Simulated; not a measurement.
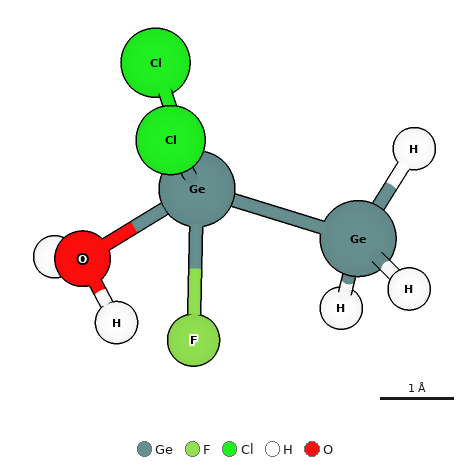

The structure as given in the input (ball-and-stick view, seen on its broad side). Sticks mark near contacts. Bond lengths as drawn: Cl–Ge 2.14 to 2.21 Å, F–Ge 2.16 Å, Ge–Ge 2.44 Å, Ge–H 1.52 to 1.53 Å, Ge–O 1.91 Å and H–O 0.95 to 1.08 Å.

## Molecular dynamics of Ge2H5Cl2OF (part 1 of 4)

Ge2H5Cl2OF, computed with RHF/def2-SVP.

It belongs to a series of runs on one base structure; here: dynamics from the highest image of the converged band.

## The program's output
```
Engine: dft, x86_64-unknown-linux-gnu
Functional definition: HF
  exchange = exact_x
  correlation = 0
1569 factors; integrals over basis functions are off by at most 3.2e-4 eV
mean field evaluation 1: about -142749.4004 eV, gradient 4.0e1 eV
mean field evaluation 2: about -142749.4523 eV, gradient 4.0e1 eV
mean field evaluation 4: about -142752.9758 eV, gradient 3.0e0 eV
mean field evaluation 8: about -142753.0201 eV, gradient 1.1e-1 eV
mean field -142753.02015952 eV, -5246.0767293899 hartree, gradient 2.7e-5 eV, S^2 0.000000; 0 other end points of the search recorded, 0 dependent functions left out
the calculation of the forces begins
reference -142753.02015952 eV, -5246.0767293899 hartree; 60, 60 occupied and 93, 93 virtual orbitals, 1569 factors
md step     0: t =     0.00 fs  T =   100.0 K  F+E_penalty+E_count = -142753.02015952 eV  E_kin = 0.116334 eV  conserved = -142752.90382552 eV  (36 SCF iters)
these checks for a lower state are left out or cut short: starts, cluster_reference, orbital_swaps, neighbouring_geometries, increment
1569 factors; integrals over basis functions are off by at most 3.3e-4 eV
mean field evaluation 16: about -142753.0183 eV, gradient 4.0e-4 eV
mean field -142753.01829076 eV, -5246.0766607144 hartree, gradient 5.9e-5 eV, S^2 0.000000; 0 other end points of the search recorded, 0 dependent functions left out
the calculation of the forces begins
reference -142753.01829076 eV, -5246.0766607144 hartree; 60, 60 occupied and 93, 93 virtual orbitals, 1569 factors
md step     1: t =     0.50 fs  T =    98.4 K  F+E_penalty+E_count = -142753.01829076 eV  E_kin = 0.114490 eV  conserved = -142752.90380125 eV  (37 SCF iters)
[... from here on the SCF iterations and repeated set-up lines of each step are left out, up to the last step ...]
md step     2: t =     1.00 fs  T =    94.2 K  F+E_penalty+E_count = -142753.01332107 eV  E_kin = 0.109586 eV  conserved = -142752.90373485 eV  (37 SCF iters)
md step     3: t =     1.50 fs  T =    88.2 K  F+E_penalty+E_count = -142753.00629880 eV  E_kin = 0.102650 eV  conserved = -142752.90364848 eV  (37 SCF iters)
md step     4: t =     2.00 fs  T =    81.7 K  F+E_penalty+E_count = -142752.99858767 eV  E_kin = 0.095020 eV  conserved = -142752.90356762 eV  (37 SCF iters)
md step     5: t =     2.50 fs  T =    75.6 K  F+E_penalty+E_count = -142752.99146981 eV  E_kin = 0.087959 eV  conserved = -142752.90351080 eV  (37 SCF iters)
md step     6: t =     3.00 fs  T =    70.8 K  F+E_penalty+E_count = -142752.98584776 eV  E_kin = 0.082362 eV  conserved = -142752.90348534 eV  (37 SCF iters)
md step     7: t =     3.50 fs  T =    67.6 K  F+E_penalty+E_count = -142752.98212805 eV  E_kin = 0.078641 eV  conserved = -142752.90348668 eV  (37 SCF iters)
md step     8: t =     4.00 fs  T =    66.0 K  F+E_penalty+E_count = -142752.98029304 eV  E_kin = 0.076790 eV  conserved = -142752.90350267 eV  (37 SCF iters)
md step     9: t =     4.50 fs  T =    65.8 K  F+E_penalty+E_count = -142752.98008874 eV  E_kin = 0.076567 eV  conserved = -142752.90352178 eV  (37 SCF iters)
md step    10: t =     5.00 fs  T =    66.8 K  F+E_penalty+E_count = -142752.98120502 eV  E_kin = 0.077665 eV  conserved = -142752.90354033 eV  (37 SCF iters)
md step    11: t =     5.50 fs  T =    68.6 K  F+E_penalty+E_count = -142752.98333544 eV  E_kin = 0.079771 eV  conserved = -142752.90356442 eV  (37 SCF iters)
md step    12: t =     6.00 fs  T =    70.9 K  F+E_penalty+E_count = -142752.98608834 eV  E_kin = 0.082484 eV  conserved = -142752.90360400 eV  (37 SCF iters)
md step    13: t =     6.50 fs  T =    73.2 K  F+E_penalty+E_count = -142752.98884423 eV  E_kin = 0.085183 eV  conserved = -142752.90366078 eV  (37 SCF iters)
md step    14: t =     7.00 fs  T =    74.8 K  F+E_penalty+E_count = -142752.99073259 eV  E_kin = 0.087010 eV  conserved = -142752.90372269 eV  (37 SCF iters)
md step    15: t =     7.50 fs  T =    74.8 K  F+E_penalty+E_count = -142752.99083037 eV  E_kin = 0.087066 eV  conserved = -142752.90376475 eV  (37 SCF iters)
md step    16: t =     8.00 fs  T =    72.9 K  F+E_penalty+E_count = -142752.98853449 eV  E_kin = 0.084770 eV  conserved = -142752.90376440 eV  (37 SCF iters)
md step    17: t =     8.50 fs  T =    68.9 K  F+E_penalty+E_count = -142752.98390057 eV  E_kin = 0.080186 eV  conserved = -142752.90371479 eV  (37 SCF iters)
md step    18: t =     9.00 fs  T =    63.7 K  F+E_penalty+E_count = -142752.97774461 eV  E_kin = 0.074115 eV  conserved = -142752.90362925 eV  (37 SCF iters)
md step    19: t =     9.50 fs  T =    58.4 K  F+E_penalty+E_count = -142752.97143476 eV  E_kin = 0.067900 eV  conserved = -142752.90353525 eV  (37 SCF iters)
md step    20: t =    10.00 fs  T =    54.2 K  F+E_penalty+E_count = -142752.96646300 eV  E_kin = 0.063001 eV  conserved = -142752.90346184 eV  (37 SCF iters)
md step    21: t =    10.50 fs  T =    52.1 K  F+E_penalty+E_count = -142752.96398669 eV  E_kin = 0.060557 eV  conserved = -142752.90342983 eV  (37 SCF iters)
md step    22: t =    11.00 fs  T =    52.5 K  F+E_penalty+E_count = -142752.96451559 eV  E_kin = 0.061073 eV  conserved = -142752.90344252 eV  (37 SCF iters)
md step    23: t =    11.50 fs  T =    55.3 K  F+E_penalty+E_count = -142752.96785579 eV  E_kin = 0.064368 eV  conserved = -142752.90348770 eV  (36 SCF iters)
md step    24: t =    12.00 fs  T =    60.0 K  F+E_penalty+E_count = -142752.97329832 eV  E_kin = 0.069754 eV  conserved = -142752.90354464 eV  (37 SCF iters)
md step    25: t =    12.50 fs  T =    65.6 K  F+E_penalty+E_count = -142752.97994584 eV  E_kin = 0.076353 eV  conserved = -142752.90359333 eV  (37 SCF iters)
md step    26: t =    13.00 fs  T =    71.7 K  F+E_penalty+E_count = -142752.98701899 eV  E_kin = 0.083394 eV  conserved = -142752.90362457 eV  (37 SCF iters)
md step    27: t =    13.50 fs  T =    77.7 K  F+E_penalty+E_count = -142752.99399719 eV  E_kin = 0.090354 eV  conserved = -142752.90364300 eV  (37 SCF iters)
md step    28: t =    14.00 fs  T =    83.3 K  F+E_penalty+E_count = -142753.00055250 eV  E_kin = 0.096892 eV  conserved = -142752.90366029 eV  (37 SCF iters)
md step    29: t =    14.50 fs  T =    88.3 K  F+E_penalty+E_count = -142753.00637461 eV  E_kin = 0.102690 eV  conserved = -142752.90368458 eV  (37 SCF iters)
md step    30: t =    15.00 fs  T =    92.3 K  F+E_penalty+E_count = -142753.01105578 eV  E_kin = 0.107344 eV  conserved = -142752.90371192 eV  (37 SCF iters)
md step    31: t =    15.50 fs  T =    94.9 K  F+E_penalty+E_count = -142753.01415517 eV  E_kin = 0.110427 eV  conserved = -142752.90372856 eV  (37 SCF iters)
md step    32: t =    16.00 fs  T =    96.0 K  F+E_penalty+E_count = -142753.01541144 eV  E_kin = 0.111691 eV  conserved = -142752.90372046 eV  (37 SCF iters)
md step    33: t =    16.50 fs  T =    95.7 K  F+E_penalty+E_count = -142753.01495995 eV  E_kin = 0.111277 eV  conserved = -142752.90368282 eV  (37 SCF iters)
md step    34: t =    17.00 fs  T =    94.4 K  F+E_penalty+E_count = -142753.01341055 eV  E_kin = 0.109788 eV  conserved = -142752.90362215 eV  (37 SCF iters)
md step    35: t =    17.50 fs  T =    93.0 K  F+E_penalty+E_count = -142753.01174104 eV  E_kin = 0.108187 eV  conserved = -142752.90355403 eV  (37 SCF iters)
md step    36: t =    18.00 fs  T =    92.5 K  F+E_penalty+E_count = -142753.01105174 eV  E_kin = 0.107556 eV  conserved = -142752.90349578 eV  (37 SCF iters)
md step    37: t =    18.50 fs  T =    93.5 K  F+E_penalty+E_count = -142753.01228085 eV  E_kin = 0.108818 eV  conserved = -142752.90346235 eV  (37 SCF iters)
md step    38: t =    19.00 fs  T =    96.7 K  F+E_penalty+E_count = -142753.01596428 eV  E_kin = 0.112502 eV  conserved = -142752.90346195 eV  (37 SCF iters)
md step    39: t =    19.50 fs  T =   102.0 K  F+E_penalty+E_count = -142753.02210699 eV  E_kin = 0.118613 eV  conserved = -142752.90349355 eV  (37 SCF iters)
md step    40: t =    20.00 fs  T =   108.9 K  F+E_penalty+E_count = -142753.03020335 eV  E_kin = 0.126656 eV  conserved = -142752.90354724 eV  (37 SCF iters)
md step    41: t =    20.50 fs  T =   116.7 K  F+E_penalty+E_count = -142753.03940068 eV  E_kin = 0.135793 eV  conserved = -142752.90360772 eV  (37 SCF iters)
md step    42: t =    21.00 fs  T =   124.7 K  F+E_penalty+E_count = -142753.04874042 eV  E_kin = 0.145079 eV  conserved = -142752.90366181 eV  (37 SCF iters)
md step    43: t =    21.50 fs  T =   132.1 K  F+E_penalty+E_count = -142753.05736483 eV  E_kin = 0.153660 eV  conserved = -142752.90370449 eV  (37 SCF iters)
md step    44: t =    22.00 fs  T =   138.3 K  F+E_penalty+E_count = -142753.06460754 eV  E_kin = 0.160872 eV  conserved = -142752.90373537 eV  (37 SCF iters)
md step    45: t =    22.50 fs  T =   142.9 K  F+E_penalty+E_count = -142753.07000152 eV  E_kin = 0.166248 eV  conserved = -142752.90375307 eV  (37 SCF iters)
md step    46: t =    23.00 fs  T =   145.8 K  F+E_penalty+E_count = -142753.07330902 eV  E_kin = 0.169561 eV  conserved = -142752.90374829 eV  (37 SCF iters)
md step    47: t =    23.50 fs  T =   146.9 K  F+E_penalty+E_count = -142753.07465333 eV  E_kin = 0.170942 eV  conserved = -142752.90371087 eV  (37 SCF iters)
md step    48: t =    24.00 fs  T =   147.0 K  F+E_penalty+E_count = -142753.07467345 eV  E_kin = 0.171036 eV  conserved = -142752.90363747 eV  (37 SCF iters)
md step    49: t =    24.50 fs  T =   147.0 K  F+E_penalty+E_count = -142753.07454956 eV  E_kin = 0.171006 eV  conserved = -142752.90354364 eV  (37 SCF iters)
md step    50: t =    25.00 fs  T =   148.1 K  F+E_penalty+E_count = -142753.07576717 eV  E_kin = 0.172309 eV  conserved = -142752.90345791 eV  (37 SCF iters)
md step    51: t =    25.50 fs  T =   151.5 K  F+E_penalty+E_count = -142753.07967300 eV  E_kin = 0.176262 eV  conserved = -142752.90341138 eV  (37 SCF iters)
md step    52: t =    26.00 fs  T =   157.8 K  F+E_penalty+E_count = -142753.08700118 eV  E_kin = 0.183579 eV  conserved = -142752.90342204 eV  (36 SCF iters)
md step    53: t =    26.50 fs  T =   166.9 K  F+E_penalty+E_count = -142753.09759844 eV  E_kin = 0.194113 eV  conserved = -142752.90348591 eV  (36 SCF iters)
md step    54: t =    27.00 fs  T =   177.9 K  F+E_penalty+E_count = -142753.11048830 eV  E_kin = 0.206911 eV  conserved = -142752.90357764 eV  (36 SCF iters)
md step    55: t =    27.50 fs  T =   189.6 K  F+E_penalty+E_count = -142753.12425929 eV  E_kin = 0.220597 eV  conserved = -142752.90366182 eV  (36 SCF iters)
md step    56: t =    28.00 fs  T =   201.1 K  F+E_penalty+E_count = -142753.13760162 eV  E_kin = 0.233890 eV  conserved = -142752.90371187 eV  (36 SCF iters)
md step    57: t =    28.50 fs  T =   211.5 K  F+E_penalty+E_count = -142753.14972563 eV  E_kin = 0.246005 eV  conserved = -142752.90372051 eV  (36 SCF iters)
md step    58: t =    29.00 fs  T =   220.7 K  F+E_penalty+E_count = -142753.16046899 eV  E_kin = 0.256766 eV  conserved = -142752.90370343 eV  (37 SCF iters)
md step    59: t =    29.50 fs  T =   229.0 K  F+E_penalty+E_count = -142753.17006318 eV  E_kin = 0.266377 eV  conserved = -142752.90368643 eV  (37 SCF iters)
md step    60: t =    30.00 fs  T =   236.4 K  F+E_penalty+E_count = -142753.17874892 eV  E_kin = 0.275062 eV  conserved = -142752.90368660 eV  (37 SCF iters)
md step    61: t =    30.50 fs  T =   243.1 K  F+E_penalty+E_count = -142753.18652047 eV  E_kin = 0.282820 eV  conserved = -142752.90370027 eV  (37 SCF iters)
md step    62: t =    31.00 fs  T =   248.8 K  F+E_penalty+E_count = -142753.19318401 eV  E_kin = 0.289479 eV  conserved = -142752.90370547 eV  (35 SCF iters)
md step    63: t =    31.50 fs  T =   253.6 K  F+E_penalty+E_count = -142753.19869036 eV  E_kin = 0.295012 eV  conserved = -142752.90367806 eV  (35 SCF iters)
md step    64: t =    32.00 fs  T =   257.8 K  F+E_penalty+E_count = -142753.20349744 eV  E_kin = 0.299887 eV  conserved = -142752.90361031 eV  (36 SCF iters)
md step    65: t =    32.50 fs  T =   262.3 K  F+E_penalty+E_count = -142753.20868299 eV  E_kin = 0.305164 eV  conserved = -142752.90351861 eV  (36 SCF iters)
md step    66: t =    33.00 fs  T =   268.4 K  F+E_penalty+E_count = -142753.21568553 eV  E_kin = 0.312248 eV  conserved = -142752.90343771 eV  (37 SCF iters)
md step    67: t =    33.50 fs  T =   277.1 K  F+E_penalty+E_count = -142753.22577245 eV  E_kin = 0.322370 eV  conserved = -142752.90340283 eV  (37 SCF iters)
md step    68: t =    34.00 fs  T =   288.9 K  F+E_penalty+E_count = -142753.23949184 eV  E_kin = 0.336058 eV  conserved = -142752.90343358 eV  (37 SCF iters)
md step    69: t =    34.50 fs  T =   303.3 K  F+E_penalty+E_count = -142753.25636730 eV  E_kin = 0.352843 eV  conserved = -142752.90352447 eV  (37 SCF iters)
md step    70: t =    35.00 fs  T =   319.2 K  F+E_penalty+E_count = -142753.27498817 eV  E_kin = 0.371342 eV  conserved = -142752.90364578 eV  (37 SCF iters)
md step    71: t =    35.50 fs  T =   335.0 K  F+E_penalty+E_count = -142753.29347889 eV  E_kin = 0.389725 eV  conserved = -142752.90375417 eV  (37 SCF iters)
md step    72: t =    36.00 fs  T =   349.3 K  F+E_penalty+E_count = -142753.31016328 eV  E_kin = 0.406349 eV  conserved = -142752.90381410 eV  (37 SCF iters)
md step    73: t =    36.50 fs  T =   361.3 K  F+E_penalty+E_count = -142753.32411715 eV  E_kin = 0.420302 eV  conserved = -142752.90381485 eV  (36 SCF iters)
md step    74: t =    37.00 fs  T =   371.0 K  F+E_penalty+E_count = -142753.33533582 eV  E_kin = 0.431560 eV  conserved = -142752.90377602 eV  (37 SCF iters)
md step    75: t =    37.50 fs  T =   378.8 K  F+E_penalty+E_count = -142753.34443195 eV  E_kin = 0.440697 eV  conserved = -142752.90373492 eV  (37 SCF iters)
md step    76: t =    38.00 fs  T =   385.4 K  F+E_penalty+E_count = -142753.35206361 eV  E_kin = 0.448342 eV  conserved = -142752.90372192 eV  (37 SCF iters)
md step    77: t =    38.50 fs  T =   390.9 K  F+E_penalty+E_count = -142753.35847471 eV  E_kin = 0.454736 eV  conserved = -142752.90373917 eV  (35 SCF iters)
md step    78: t =    39.00 fs  T =   395.2 K  F+E_penalty+E_count = -142753.36345757 eV  E_kin = 0.459696 eV  conserved = -142752.90376114 eV  (36 SCF iters)
md step    79: t =    39.50 fs  T =   398.0 K  F+E_penalty+E_count = -142753.36673539 eV  E_kin = 0.462981 eV  conserved = -142752.90375469 eV  (36 SCF iters)
md step    80: t =    40.00 fs  T =   399.5 K  F+E_penalty+E_count = -142753.36846072 eV  E_kin = 0.464755 eV  conserved = -142752.90370531 eV  (36 SCF iters)
md step    81: t =    40.50 fs  T =   400.4 K  F+E_penalty+E_count = -142753.36944431 eV  E_kin = 0.465818 eV  conserved = -142752.90362635 eV  (36 SCF iters)
md step    82: t =    41.00 fs  T =   401.8 K  F+E_penalty+E_count = -142753.37093990 eV  E_kin = 0.467385 eV  conserved = -142752.90355517 eV  (37 SCF iters)
md step    83: t =    41.50 fs  T =   404.5 K  F+E_penalty+E_count = -142753.37408012 eV  E_kin = 0.470550 eV  conserved = -142752.90353018 eV  (37 SCF iters)
md step    84: t =    42.00 fs  T =   408.9 K  F+E_penalty+E_count = -142753.37927486 eV  E_kin = 0.475702 eV  conserved = -142752.90357304 eV  (37 SCF iters)
md step    85: t =    42.50 fs  T =   414.5 K  F+E_penalty+E_count = -142753.38587066 eV  E_kin = 0.482193 eV  conserved = -142752.90367718 eV  (37 SCF iters)
md step    86: t =    43.00 fs  T =   419.9 K  F+E_penalty+E_count = -142753.39224872 eV  E_kin = 0.488439 eV  conserved = -142752.90380944 eV  (37 SCF iters)
md step    87: t =    43.50 fs  T =   423.3 K  F+E_penalty+E_count = -142753.39634667 eV  E_kin = 0.492426 eV  conserved = -142752.90392081 eV  (37 SCF iters)
md step    88: t =    44.00 fs  T =   423.3 K  F+E_penalty+E_count = -142753.39642085 eV  E_kin = 0.492453 eV  conserved = -142752.90396783 eV  (37 SCF iters)
md step    89: t =    44.50 fs  T =   419.3 K  F+E_penalty+E_count = -142753.39173161 eV  E_kin = 0.487800 eV  conserved = -142752.90393153 eV  (37 SCF iters)
md step    90: t =    45.00 fs  T =   411.7 K  F+E_penalty+E_count = -142753.38283325 eV  E_kin = 0.479003 eV  conserved = -142752.90383066 eV  (37 SCF iters)
md step    91: t =    45.50 fs  T =   401.9 K  F+E_penalty+E_count = -142753.37128457 eV  E_kin = 0.467570 eV  conserved = -142752.90371420 eV  (37 SCF iters)
md step    92: t =    46.00 fs  T =   391.3 K  F+E_penalty+E_count = -142753.35889720 eV  E_kin = 0.455261 eV  conserved = -142752.90363610 eV  (37 SCF iters)
md step    93: t =    46.50 fs  T =   381.1 K  F+E_penalty+E_count = -142753.34692052 eV  E_kin = 0.443299 eV  conserved = -142752.90362123 eV  (37 SCF iters)
md step    94: t =    47.00 fs  T =   371.3 K  F+E_penalty+E_count = -142753.33564503 eV  E_kin = 0.431990 eV  conserved = -142752.90365496 eV  (37 SCF iters)
md step    95: t =    47.50 fs  T =   361.8 K  F+E_penalty+E_count = -142753.32462641 eV  E_kin = 0.420933 eV  conserved = -142752.90369371 eV  (36 SCF iters)
md step    96: t =    48.00 fs  T =   352.1 K  F+E_penalty+E_count = -142753.31333792 eV  E_kin = 0.409641 eV  conserved = -142752.90369728 eV  (36 SCF iters)
md step    97: t =    48.50 fs  T =   342.2 K  F+E_penalty+E_count = -142753.30177947 eV  E_kin = 0.398125 eV  conserved = -142752.90365436 eV  (35 SCF iters)
md step    98: t =    49.00 fs  T =   332.7 K  F+E_penalty+E_count = -142753.29065460 eV  E_kin = 0.387068 eV  conserved = -142752.90358647 eV  (36 SCF iters)
md step    99: t =    49.50 fs  T =   324.5 K  F+E_penalty+E_count = -142753.28104298 eV  E_kin = 0.377510 eV  conserved = -142752.90353271 eV  (37 SCF iters)
md step   100: t =    50.00 fs  T =   318.3 K  F+E_penalty+E_count = -142753.27379593 eV  E_kin = 0.370269 eV  conserved = -142752.90352733 eV  (37 SCF iters)
md step   101: t =    50.50 fs  T =   314.1 K  F+E_penalty+E_count = -142753.26900210 eV  E_kin = 0.365420 eV  conserved = -142752.90358219 eV  (37 SCF iters)
md step   102: t =    51.00 fs  T =   311.3 K  F+E_penalty+E_count = -142753.26580414 eV  E_kin = 0.362125 eV  conserved = -142752.90367940 eV  (37 SCF iters)
md step   103: t =    51.50 fs  T =   308.5 K  F+E_penalty+E_count = -142753.26268181 eV  E_kin = 0.358904 eV  conserved = -142752.90377745 eV  (36 SCF iters)
md step   104: t =    52.00 fs  T =   304.5 K  F+E_penalty+E_count = -142753.25811263 eV  E_kin = 0.354286 eV  conserved = -142752.90382625 eV  (37 SCF iters)
md step   105: t =    52.50 fs  T =   298.8 K  F+E_penalty+E_count = -142753.25134773 eV  E_kin = 0.347555 eV  conserved = -142752.90379232 eV  (37 SCF iters)
md step   106: t =    53.00 fs  T =   291.6 K  F+E_penalty+E_count = -142753.24292583 eV  E_kin = 0.339247 eV  conserved = -142752.90367886 eV  (37 SCF iters)
md step   107: t =    53.50 fs  T =   284.6 K  F+E_penalty+E_count = -142753.23461313 eV  E_kin = 0.331083 eV  conserved = -142752.90353015 eV  (36 SCF iters)
md step   108: t =    54.00 fs  T =   279.6 K  F+E_penalty+E_count = -142753.22871897 eV  E_kin = 0.325309 eV  conserved = -142752.90341002 eV  (37 SCF iters)
md step   109: t =    54.50 fs  T =   278.3 K  F+E_penalty+E_count = -142753.22711622 eV  E_kin = 0.323750 eV  conserved = -142752.90336606 eV  (37 SCF iters)
md step   110: t =    55.00 fs  T =   281.2 K  F+E_penalty+E_count = -142753.23051644 eV  E_kin = 0.327114 eV  conserved = -142752.90340207 eV  (36 SCF iters)
md step   111: t =    55.50 fs  T =   287.9 K  F+E_penalty+E_count = -142753.23840730 eV  E_kin = 0.334926 eV  conserved = -142752.90348087 eV  (36 SCF iters)
md step   112: t =    56.00 fs  T =   297.5 K  F+E_penalty+E_count = -142753.24960889 eV  E_kin = 0.346055 eV  conserved = -142752.90355417 eV  (36 SCF iters)
md step   113: t =    56.50 fs  T =   309.0 K  F+E_penalty+E_count = -142753.26300803 eV  E_kin = 0.359414 eV  conserved = -142752.90359389 eV  (36 SCF iters)
```

Run time: the run behind this (11 atoms in its input) took 6 min of wall time on 4 threads of Intel Xeon 6975P-C (Granite Rapids), with a peak memory of 0.56 GiB. The command was `dft run input.yaml --threads 4 --pin off --max-ram 5120MiB --backend cpu --events-out ev --progress --plain --runs-dir out`. The host was shared, so the time is rough. The program was a development build.
